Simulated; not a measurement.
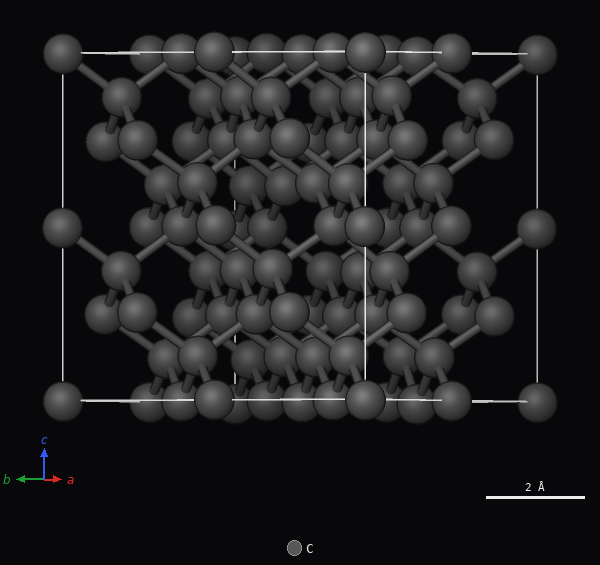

**Figure 1.** The starting structure (ball-and-stick view of the cell of the calculation, seen at an oblique angle). An atom can appear more than once, as a periodic image.

**C63 (charge −1): geometry relaxation (part 1 of 2)**

The run: geometry relaxation of C63 (defect cell, 63 atoms in the cell, total charge −1). Method and program: DFT, PBEsol, PAW, plane waves.

Output:
```
Pseudopotentials: kind: paw
Functional definition: PBEsol
  exchange = pbesol_x
  correlation = pbesol_c
Crystal: 63 atoms, lattice volume = 359.062 Å³
Basis set: ecut = 420 eV, 7075 PW (Γ), exchange–correlation on 96×96×96 points (8 copies of the dense FFT grid, shifted against one another)
Bands: 190, of which v1, the nominal top of the filled ones, is band 127 counted from 1 (126 counted from 0)
Symmetry: 1 space group operations
k-points: 1
Non-local potential: C, projectors of the file, l = 0: 2, l = 1: 2, l = 2: 1
PAW form: soft (Blöchl's): semilocal exchange-correlation on the pseudo side does not see the compensation charge
PAW frozen core: C, regenerated for the run's functional, and the local potential with it (the file was generated under x = pbe(κ = 0.804, μ = 0.2195149727645171), c = pbe(β = 0.06672455060314922))
PAW one-centre angular grid: C, 110 points (default); XC on 64 Gauss nodes
Initial density: superposition of atomic densities (chi_scale 0.1, normalization cell)
Starting moments: Σ|m| = 1 μB on 4 of 63 sites
Initial wavefunctions: pseudopotential atomic-orbital guess
Functional: x = pbesol(κ = 0.804, μ = 0.12345679012345678), c = pbesol(β = 0.046)
SCF iter   1: F=—  HF=-15531.920914 eV  |F-HF|=—  |Δ(HF+E_count)|=         —  Δρ=6.95e-2 (↑6.94e-2 ↓6.95e-2)  dr2=4.94e1  dr2_m=1.87e-1  M=1.000 μB ∫|m|=1.078 μB  β_m=0.30  ethr=3.10e-3  ⟨swp⟩=6.0  Hψ=1508  notcnv=0  defer=86
preconditioner: auto → Resta (q_TF=auto, 2.574 Å⁻¹)  ε∞=4.4  [insulator: Δε(μ)=0.094 eV  Ē_g=16.993 eV  σ=0.010 eV  W_gap=0.98  n_scr=92 (ndim 8)  ℏωp=31.2 eV  f_vac=0.000  D(μ)=1.79/eV (n_scr^D=6)  ε∞_Penn≈4.4]
spin=Collinear: Resta preconditioning applied to the charge; magnetization (m = ρ↑ − ρ↓) channel mixes plain (no charge-response kernel on spin).
SCF iter   2: F=—  HF=-15524.859813 eV  |F-HF|=—  |Δ(HF+E_count)|=    7.06e0  Δρ=5.23e-2 (↑5.23e-2 ↓5.09e-2)  dr2=2.83e1  dr2_m=1.68e-1  M=1.551 μB ∫|m|=1.578 μB  β_m=0.30  ethr=3.10e-3  ⟨swp⟩=3.0  Hψ=710  notcnv=0  defer=108
preconditioner: auto → Kerker (q_TF=auto, 2.574 Å⁻¹)  [metal: Δε(μ)=0.019 eV  Ē_g=16.943 eV  σ=0.010 eV  W_gap=0.45  n_scr=92 (ndim 8)  ℏωp=31.2 eV  f_vac=0.000  D(μ)=39.90/eV (n_scr^D=514)]
spin=Collinear: Kerker preconditioning applied to the charge; magnetization (m = ρ↑ − ρ↓) channel mixes plain (no charge-response kernel on spin).
SCF iter   3: F=—  HF=-15520.012859 eV  |F-HF|=—  |Δ(HF+E_count)|=    4.85e0  Δρ=3.39e-2 (↑3.39e-2 ↓3.32e-2)  dr2=1.29e1  dr2_m=8.51e-2  M=1.000 μB ∫|m|=1.195 μB  β_m=0.30  ethr=3.10e-3  ⟨swp⟩=3.0  Hψ=544  notcnv=0  defer=108
SCF iter   4: F=—  HF=-15515.945748 eV  |F-HF|=—  |Δ(HF+E_count)|=    4.07e0  Δρ=1.45e-2 (↑1.28e-2 ↓1.45e-2)  dr2=5.44e-1  dr2_m=4.86e-1  M=2.936 μB ∫|m|=2.948 μB  β_m=1.00  ethr=3.10e-3  ⟨swp⟩=2.0  Hψ=627  notcnv=0  defer=108
SCF iter   5: F=—  HF=-15516.563583 eV  |F-HF|=—  |Δ(HF+E_count)|=   6.18e-1  Δρ=4.99e-3 (↑4.68e-3 ↓4.99e-3)  dr2=3.03e-1  dr2_m=2.28e-2  M=3.000 μB ∫|m|=3.091 μB  β_m=1.00  ethr=2.15e-4  ⟨swp⟩=3.0  Hψ=586  notcnv=0  defer=110
SCF iter   6: F=—  HF=-15516.647661 eV  |F-HF|=—  |Δ(HF+E_count)|=   8.41e-2  Δρ=1.93e-3 (↑1.93e-3 ↓1.25e-3)  dr2=5.33e-2  dr2_m=2.14e-3  M=3.000 μB ∫|m|=3.130 μB  β_m=0.30  ethr=1.20e-4  ⟨swp⟩=3.0  Hψ=510  notcnv=0  defer=110
Mixer restart at iter 6: flushing history
spin-set hold released at iteration 6 (site moments contracting): the magnetisation degrees of freedom join the quasi-Newton model from the next iteration; the mixer history was flushed
SCF iter   7: F=—  HF=-15516.655310 eV  |F-HF|=—  |Δ(HF+E_count)|=   7.65e-3  Δρ=1.42e-3 (↑1.42e-3 ↓9.18e-4)  dr2=3.39e-2  dr2_m=1.33e-3  M=3.000 μB ∫|m|=3.135 μB  β_m=0.65  ethr=2.11e-5  ⟨swp⟩=2.0  Hψ=277  notcnv=0  defer=110
SCF iter   8: F=—  HF=-15516.661002 eV  |F-HF|=—  |Δ(HF+E_count)|=   5.69e-3  Δρ=2.94e-4 (↑2.93e-4 ↓2.94e-4)  dr2=5.46e-3  dr2_m=5.04e-5  M=3.000 μB ∫|m|=3.153 μB  β_m=0.80  ethr=1.34e-5  ⟨swp⟩=2.5  Hψ=381  notcnv=0  defer=110
SCF iter   9: F=—  HF=-15516.661832 eV  |F-HF|=—  |Δ(HF+E_count)|=   8.31e-4  Δρ=1.22e-4 (↑1.22e-4 ↓1.21e-4)  dr2=8.99e-4  dr2_m=5.17e-6  M=3.000 μB ∫|m|=3.158 μB  β_m=0.90  ethr=2.16e-6  ⟨swp⟩=2.0  Hψ=393  notcnv=0  defer=110
SCF iter  10: F=—  HF=-15516.661676 eV  |F-HF|=—  |Δ(HF+E_count)|=   1.56e-4  Δρ=4.19e-5 (↑4.07e-5 ↓4.19e-5)  dr2=4.67e-5  dr2_m=1.83e-6  M=3.000 μB ∫|m|=3.159 μB  β_m=0.95  ethr=3.55e-7  ⟨swp⟩=2.0  Hψ=405  notcnv=0  defer=110
SCF iter  11: F=-15516.661666 eV  HF=-15516.661671 eV  |F-HF|=4.88e-6  |Δ(HF+E_count)|=   5.57e-6  Δρ=1.56e-5 (↑1.56e-5 ↓1.52e-5)  dr2=6.66e-6  dr2_m=1.30e-7  M=3.000 μB ∫|m|=3.158 μB  ethr=8.89e-9  ⟨swp⟩=21.5  Hψ=3334  notcnv=0
SCF 1 converged in 11 iterations: F = -15516.661666 eV  dr2 = 6.66e-6
  Residual-converged pass: ⟨swp⟩=1.0  Hψ=388  notcnv=0  max |occ|·‖R‖ = 6.9e-9 eV (tolerance 1.0e-8 eV)  dr2=6.66e-6  dr2_m=1.30e-7  dr2_onsite=6.76e-8  max |Δocc| = 1.0e-26
  greatest PAW one-centre occupation: 0.683 electrons in one spin orbital (limit 2), on the C atom at site 41 (counted from 0), in its partial waves of l = 0
relax step   1: F+E_penalty+E_count = -15516.66166576 eV  Δ(F+E_penalty+E_count) = +0.000e0 eV  max|allowed force component| = 2.965e0 eV/Å  Δτ_max = 0.0000 Å  (11 SCF iters, dr2 threshold 2.25e-5 eV, accepted)
Initial density: handed on by an earlier stage of this run
Starting moments: Σ|m| = 1 μB on 4 of 63 sites; this step starts from the density that it was given
Initial wavefunctions: those handed on with the density
iter 1 solved again at ethr=1.05e-4 eV; its pass at ethr=3.10e-3 eV (dr2=2.66e-1 eV) is discarded
SCF iter   1: F=—  HF=-15518.426248 eV  |F-HF|=—  |Δ(HF+E_count)|=         —  Δρ=6.46e-3 (↑6.46e-3 ↓5.82e-3)  dr2=2.66e-1  dr2_m=2.96e-2  M=3.000 μB ∫|m|=3.185 μB  β_m=0.30  ethr=1.05e-4  ⟨swp⟩=2.0  Hψ=1275  notcnv=0  defer=112
preconditioner: auto → Resta (q_TF=auto, 2.574 Å⁻¹)  ε∞=4.4  [insulator: Δε(μ)=0.861 eV  Ē_g=16.903 eV  σ=0.010 eV  W_gap=1.00  n_scr=92 (ndim 8)  ℏωp=31.2 eV  f_vac=0.000  D(μ)=0.00/eV (n_scr^D=0)  ε∞_Penn≈4.4]
spin=Collinear: Resta preconditioning applied to the charge; magnetization (m = ρ↑ − ρ↓) channel mixes plain (no charge-response kernel on spin).
SCF iter   2: F=—  HF=-15518.395754 eV  |F-HF|=—  |Δ(HF+E_count)|=   3.05e-2  Δρ=4.44e-3 (↑4.44e-3 ↓4.02e-3)  dr2=1.07e-1  dr2_m=1.54e-2  M=3.000 μB ∫|m|=3.191 μB  β_m=0.58  ethr=1.05e-4  ⟨swp⟩=2.0  Hψ=280  notcnv=0  defer=112
SCF iter   3: F=—  HF=-15518.379971 eV  |F-HF|=—  |Δ(HF+E_count)|=   1.58e-2  Δρ=6.93e-4 (↑6.93e-4 ↓6.30e-4)  dr2=2.30e-3  dr2_m=4.79e-4  M=3.000 μB ∫|m|=3.206 μB  β_m=0.61  ethr=4.23e-5  ⟨swp⟩=2.5  Hψ=473  notcnv=0  defer=112
SCF iter   4: F=—  HF=-15518.381801 eV  |F-HF|=—  |Δ(HF+E_count)|=   1.83e-3  Δρ=1.32e-4 (↑1.26e-4 ↓1.32e-4)  dr2=8.99e-5  dr2_m=2.04e-5  M=3.000 μB ∫|m|=3.211 μB  β_m=0.77  ethr=9.09e-7  ⟨swp⟩=2.5  Hψ=527  notcnv=0  defer=112
SCF iter   5: F=-15518.381832 eV  HF=-15518.381833 eV  |F-HF|=9.46e-7  |Δ(HF+E_count)|=   3.16e-5  Δρ=3.00e-5 (↑2.07e-5 ↓3.00e-5)  dr2=4.89e-6  dr2_m=8.38e-7  M=3.000 μB ∫|m|=3.214 μB  ethr=3.55e-8  ⟨swp⟩=20.0  Hψ=3726  notcnv=0
relax step   2: F+E_penalty+E_count = -15518.38183212 eV  Δ(F+E_penalty+E_count) = -1.720e0 eV  max|allowed force component| = 1.438e0 eV/Å  Δτ_max = 0.0876 Å  (5 SCF iters, dr2 threshold 1.00e-4 eV, accepted)
preconditioner: auto → Resta (q_TF=auto, 2.574 Å⁻¹)  ε∞=4.4  [insulator: Δε(μ)=0.761 eV  Ē_g=16.903 eV  σ=0.010 eV  W_gap=1.00  n_scr=92 (ndim 8)  ℏωp=31.2 eV  f_vac=0.000  D(μ)=0.00/eV (n_scr^D=0)  ε∞_Penn≈4.4]
spin=Collinear: Resta preconditioning applied to the charge; magnetization (m = ρ↑ − ρ↓) channel mixes plain (no charge-response kernel on spin).
SCF 3 converged in 5 iterations: F = -15518.838020 eV  dr2 = 3.91e-6
  greatest PAW one-centre occupation: 0.676 electrons in one spin orbital (limit 2), on the C atom at site 14 (counted from 0), in its partial waves of l = 0
relax step   3: F+E_penalty+E_count = -15518.83801957 eV  Δ(F+E_penalty+E_count) = -4.562e-1 eV  max|allowed force component| = 1.059e-1 eV/Å  Δτ_max = 0.0351 Å  (5 SCF iters, dr2 threshold 1.00e-4 eV, accepted)
SCF iter   1: F=—  HF=-15518.789917 eV  |F-HF|=—  |Δ(HF+E_count)|=         —  Δρ=1.42e-3 (↑1.42e-3 ↓1.34e-3)  dr2=1.32e-2  dr2_m=7.67e-4  M=3.000 μB ∫|m|=3.252 μB  β_m=0.30  ethr=1.12e-4  ⟨swp⟩=3.0  Hψ=709  notcnv=0  defer=112
preconditioner: auto → Resta (q_TF=auto, 2.574 Å⁻¹)  ε∞=4.4  [insulator: Δε(μ)=0.705 eV  Ē_g=16.893 eV  σ=0.010 eV  W_gap=1.00  n_scr=92 (ndim 8)  ℏωp=31.2 eV  f_vac=0.000  D(μ)=0.00/eV (n_scr^D=0)  ε∞_Penn≈4.4]
spin=Collinear: Resta preconditioning applied to the charge; magnetization (m = ρ↑ − ρ↓) channel mixes plain (no charge-response kernel on spin).
SCF iter   2: F=—  HF=-15518.787931 eV  |F-HF|=—  |Δ(HF+E_count)|=   1.99e-3  Δρ=1.00e-3 (↑1.00e-3 ↓9.43e-4)  dr2=6.16e-3  dr2_m=4.05e-4  M=3.000 μB ∫|m|=3.252 μB  β_m=0.63  ethr=5.23e-6  ⟨swp⟩=2.0  Hψ=442  notcnv=0  defer=112
SCF iter   3: F=—  HF=-15518.785283 eV  |F-HF|=—  |Δ(HF+E_count)|=   2.65e-3  Δρ=8.39e-5 (↑8.00e-5 ↓8.39e-5)  dr2=3.95e-5  dr2_m=4.98e-6  M=3.000 μB ∫|m|=3.253 μB  β_m=0.63  ethr=2.44e-6  ⟨swp⟩=2.0  Hψ=492  notcnv=0  defer=112
SCF iter   4: F=—  HF=-15518.786312 eV  |F-HF|=—  |Δ(HF+E_count)|=   1.03e-3  Δρ=2.47e-5 (↑2.19e-5 ↓2.47e-5)  dr2=2.30e-6  dr2_m=5.41e-7  M=3.000 μB ∫|m|=3.253 μB  β_m=0.81  ethr=1.56e-8  ⟨swp⟩=2.0  Hψ=520  notcnv=0  defer=112
iter 5 did not close the SCF: its close was put off for a magnetic moment that had not settled (scf_convergence_deferred on its scf_iter line)
SCF iter   5: F=-15518.786313 eV  HF=-15518.786313 eV  |F-HF|=3.30e-9  |Δ(HF+E_count)|=   1.03e-6  Δρ=3.62e-6 (↑3.62e-6 ↓3.58e-6)  dr2=7.83e-8  dr2_m=1.95e-8  M=3.000 μB ∫|m|=3.253 μB  β_m=0.85  ethr=3.95e-11  ⟨swp⟩=15.0  Hψ=3025  notcnv=0
SCF iter   6: F=-15518.786313 eV  HF=-15518.786313 eV  |F-HF|=2.02e-10  |Δ(HF+E_count)|=   3.16e-8  Δρ=8.93e-7 (↑8.93e-7 ↓7.89e-7)  dr2=4.20e-9  dr2_m=8.85e-10  M=3.000 μB ∫|m|=3.253 μB  ethr=3.09e-11  ⟨swp⟩=6.0  Hψ=1835  notcnv=0
SCF 4 converged in 6 iterations: F = -15518.786313 eV  dr2 = 4.20e-9
  greatest PAW one-centre occupation: 0.675 electrons in one spin orbital (limit 2), on the C atom at site 59 (counted from 0), in its partial waves of l = 0
relax step   4: F+E_penalty+E_count = -15518.78631263 eV  Δ(F+E_penalty+E_count) = +5.171e-2 eV  max|allowed force component| = 4.245e-1 eV/Å  Δτ_max = 0.0144 Å  (6 SCF iters, rejected (line search))
SCF iter   1: F=—  HF=-15518.843152 eV  |F-HF|=—  |Δ(HF+E_count)|=         —  Δρ=1.32e-3 (↑1.32e-3 ↓1.24e-3)  dr2=1.14e-2  dr2_m=6.51e-4  M=3.000 μB ∫|m|=3.253 μB  β_m=0.30  ethr=4.42e-5  ⟨swp⟩=3.0  Hψ=735  notcnv=0  defer=112
preconditioner: auto → Resta (q_TF=auto, 2.574 Å⁻¹)  ε∞=4.4  [insulator: Δε(μ)=0.712 eV  Ē_g=16.893 eV  σ=0.010 eV  W_gap=1.00  n_scr=92 (ndim 8)  ℏωp=31.2 eV  f_vac=0.000  D(μ)=0.00/eV (n_scr^D=0)  ε∞_Penn≈4.4]
spin=Collinear: Resta preconditioning applied to the charge; magnetization (m = ρ↑ − ρ↓) channel mixes plain (no charge-response kernel on spin).
SCF iter   2: F=—  HF=-15518.841319 eV  |F-HF|=—  |Δ(HF+E_count)|=   1.83e-3  Δρ=9.29e-4 (↑9.29e-4 ↓8.70e-4)  dr2=5.30e-3  dr2_m=3.44e-4  M=3.000 μB ∫|m|=3.253 μB  β_m=0.63  ethr=4.52e-6  ⟨swp⟩=2.0  Hψ=442  notcnv=0  defer=112
SCF iter   3: F=—  HF=-15518.839008 eV  |F-HF|=—  |Δ(HF+E_count)|=   2.31e-3  Δρ=7.95e-5 (↑7.58e-5 ↓7.95e-5)  dr2=3.44e-5  dr2_m=4.45e-6  M=3.000 μB ∫|m|=3.253 μB  β_m=0.64  ethr=2.10e-6  ⟨swp⟩=2.0  Hψ=486  notcnv=0  defer=112
SCF iter   4: F=—  HF=-15518.839905 eV  |F-HF|=—  |Δ(HF+E_count)|=   8.97e-4  Δρ=2.20e-5 (↑1.92e-5 ↓2.20e-5)  dr2=1.70e-6  dr2_m=4.29e-7  M=3.000 μB ∫|m|=3.253 μB  β_m=0.81  ethr=1.36e-8  ⟨swp⟩=2.0  Hψ=521  notcnv=0  defer=112
iter 5 did not close the SCF: its close was put off for a magnetic moment that had not settled (scf_convergence_deferred on its scf_iter line)
SCF iter   5: F=-15518.839906 eV  HF=-15518.839906 eV  |F-HF|=4.95e-9  |Δ(HF+E_count)|=   8.54e-7  Δρ=3.27e-6 (↑3.27e-6 ↓3.17e-6)  dr2=5.81e-8  dr2_m=1.52e-8  M=3.000 μB ∫|m|=3.253 μB  β_m=0.85  ethr=3.95e-11  ⟨swp⟩=17.0  Hψ=2907  notcnv=0
SCF iter   6: F=-15518.839906 eV  HF=-15518.839906 eV  |F-HF|=1.62e-10  |Δ(HF+E_count)|=   2.47e-8  Δρ=7.07e-7 (↑7.07e-7 ↓6.92e-7)  dr2=2.67e-9  dr2_m=6.75e-10  M=3.000 μB ∫|m|=3.253 μB  ethr=2.30e-11  ⟨swp⟩=6.0  Hψ=1830  notcnv=0
SCF 5 converged in 6 iterations: F = -15518.839906 eV  dr2 = 2.67e-9
  greatest PAW one-centre occupation: 0.675 electrons in one spin orbital (limit 2), on the C atom at site 14 (counted from 0), in its partial waves of l = 0
relax step   5: F+E_penalty+E_count = -15518.83990553 eV  Δ(F+E_penalty+E_count) = -1.886e-3 eV  max|allowed force component| = 1.109e-2 eV/Å  Δτ_max = 0.0042 Å  (6 SCF iters, accepted)
```

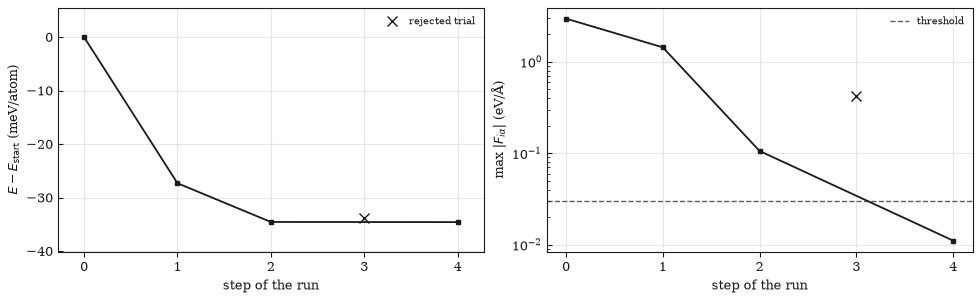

**Figure 2.** Progress of the relaxation, step by step (the first geometry is step 0 here and step 1 in the log).

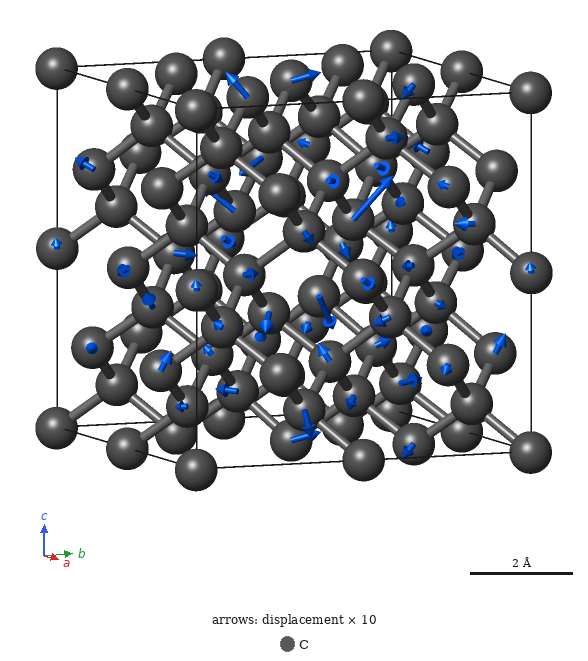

**Figure 3.** The starting structure with the displacements as blue arrows, magnified 10 times (ball-and-stick view of the cell of the calculation, seen slightly off an axis). Over 4 geometry steps the energy falls by 34.6 meV per atom. Largest force component: 3 eV/Å at the start, 0.011 eV/Å at the end. The line search rejected the trial step at point 3 (counted from 0) and went back. The atom that moves furthest is C15 (0.12 Å). The lattice vectors keep their values. Distances before and after: C25–C35 1.577 → 1.495 Å, C7–C14 1.623 → 1.541 Å, C7–C24 1.463 → 1.537 Å, C15–C39 1.566 → 1.495 Å. Among the angles that change: C39–C15–C55 106.8° → 112.8°, C3–C28–C20 103.9° → 109.6°, C25–C17–C56 105.8° → 111.4°. (Atoms are counted from 1 in the order of the input.)

```
SCF converged after 6 iterations
Magnetization: 3.0000 μB (128.0000 up, 125.0000 down)
Absolute magnetization: 3.2536 μB (∫|ρ↑−ρ↓|, with the PAW one-centre terms)
Spin contamination: 0.0088 ħ² per cell (⟨S²⟩ above its minimum at these occupations)
Per-site moments (μB) at R_I (Å): [(-8.938056615986961e-5, 0.6353786744920604), (0.012300933182267212, 0.6311041111473271), (0.012299705386129484, 0.6311055917999674), (-0.0018556744019818045, 0.6338767046808723), (0.012311184536064933, 0.6311493007705041), (-0.0018553114020620528, 0.6337723902008092), (-0.0018554055508933664, 0.6338750343255816), (0.0042702883291633005, 0.6343437330737968), (0.02
Free energy (F): -15518.839906 eV
Harris-Foulkes:  -15518.839906 eV  (|F-HF|=1.62e-10)
Internal energy: -15518.839906 eV  (E = F + TS)
E sigma→0 (E₀):  -15518.839906 eV
Fermi energy:    14.981243 eV
--- Per-component energies (eV) ---
  E_band       = 1057.983165
  E_kinetic    = 5837.714436
  E_local      = -4050.944913  (includes V_loc(G=0)·N_el)
  E_nonlocal   = 1691.820180
  E_hartree    = 912.124178
  E_xc         = -3062.267120
  E_vxc        = -3813.891060  (∫ρ·V_xc dr)
  E_paw        = -6009.004070  (= ΣΔE_a)
  E_vpaw       = -430.964312  (= ΣTr[D̂ρ^β])
  E_aug_tail   = 0.000542  (compensation charges beyond the density's cutoff)
  E_ewald      = -10839.612469
  E_core_change = 1.329332  (= ΣΔE_core)
  E_smearing   = -0.000000  (= −TS)
  E_closure    = -0.000000  (closes the sum)
  E_deformation_potential = -21.461502  (in the stress; not in F)
  Σ components = -15518.839906   (vs F -15518.839906, Δ=0.00e0)
--- Forces (eV/Å), atoms counted from 1 ---
  atom   1  C     -0.00503500    -0.00113848    -0.00248390
  atom   2  C      0.00224366     0.00596550     0.00411818
  atom   3  C      0.00597305     0.00289922     0.00169512
  atom   4  C      0.00242798     0.00122470     0.00089054
  atom   5  C     -0.00261728     0.00117828    -0.00309885
  atom   6  C      0.00038663    -0.00760466    -0.00174652
  atom   7  C     -0.00259473    -0.00398067     0.00077700
  atom   8  C      0.00126711    -0.00159655     0.00070752
  atom   9  C      0.00353637     0.00920848    -0.00367310
  atom  10  C      0.00990781    -0.00132443     0.00864767
  atom  11  C      0.00541328    -0.00080130    -0.00574575
  atom  12  C     -0.00325213    -0.00102714     0.00214939
  atom  13  C     -0.00581891     0.00091650    -0.00487862
  atom  14  C      0.00047334    -0.00363691     0.00494226
  atom  15  C     -0.00443410     0.00405545     0.00352027
  atom  16  C      0.00665225    -0.00134991    -0.00176845
  atom  17  C      0.00367752     0.00387658     0.00400458
  atom  18  C      0.00247217    -0.00509664     0.00052783
  atom  19  C      0.00080614    -0.00393411    -0.00720025
  atom  20  C     -0.00185511    -0.00147969     0.00176224
  atom  21  C     -0.00484824     0.00287856    -0.00474907
  atom  22  C     -0.00032594     0.00197080    -0.00187705
  atom  23  C     -0.00553937    -0.00762604     0.00747201
  atom  24  C      0.00386680     0.00277939     0.00008381
  atom  25  C     -0.00295344     0.00872995    -0.00144692
  atom  26  C      0.00411383    -0.00359813     0.00682256
  atom  27  C      0.00367010    -0.00017302    -0.00784297
  atom  28  C     -0.00074620    -0.00261869     0.00248969
  atom  29  C     -0.00397641     0.00612517    -0.00665378
  atom  30  C     -0.00112248    -0.00245370     0.00291631
  atom  31  C     -0.00487934    -0.00484196    -0.00030123
  atom  32  C     -0.00028091    -0.00350798     0.00277770
  atom  33  C      0.00460055     0.00121295    -0.00168331
  atom  34  C      0.00008199     0.00794548     0.00648674
  atom  35  C      0.00563380    -0.00722738    -0.00100429
  atom  36  C     -0.00022791     0.00493055    -0.00478487
  atom  37  C      0.00115076    -0.00172087     0.00030560
  atom  38  C     -0.00474179    -0.00169785     0.00773183
  atom  39  C     -0.00676836     0.00619440    -0.00937105
  atom  40  C      0.00105360     0.00752748     0.00224467
  atom  41  C     -0.00415304     0.00511558    -0.00358588
  atom  42  C      0.00222210    -0.00346309     0.00928814
  atom  43  C      0.00276383    -0.00511975    -0.00585176
  atom  44  C     -0.00037241    -0.00027905    -0.00248586
  atom  45  C     -0.00171379    -0.00426007    -0.00288355
  atom  46  C     -0.00225511    -0.00079179     0.00121599
  atom  47  C     -0.00344288     0.00519760     0.00013993
  atom  48  C     -0.00242819     0.00393583     0.00008634
  atom  49  C      0.00727180     0.00011447    -0.00176446
  atom  50  C     -0.00060464    -0.00150835     0.00158811
  atom  51  C     -0.00338003    -0.00228260    -0.00055562
  atom  52  C      0.00157561     0.00104428     0.00380489
  atom  53  C     -0.00497370     0.00053709    -0.00132518
```

The PBEsol relaxation behind this (63 atoms in its input) needed 7.9 s of wall time on one NVIDIA H100 GPU, with 4 threads of AMD EPYC 7R13. Command: `dft run in.yaml --threads 4 --pin off --max-ram 61750MiB --runs-dir r --events-out ev --progress --plain --backend cuda --devices 0, --max-vram 37GiB`. The host was shared with other jobs. The program was a development build.
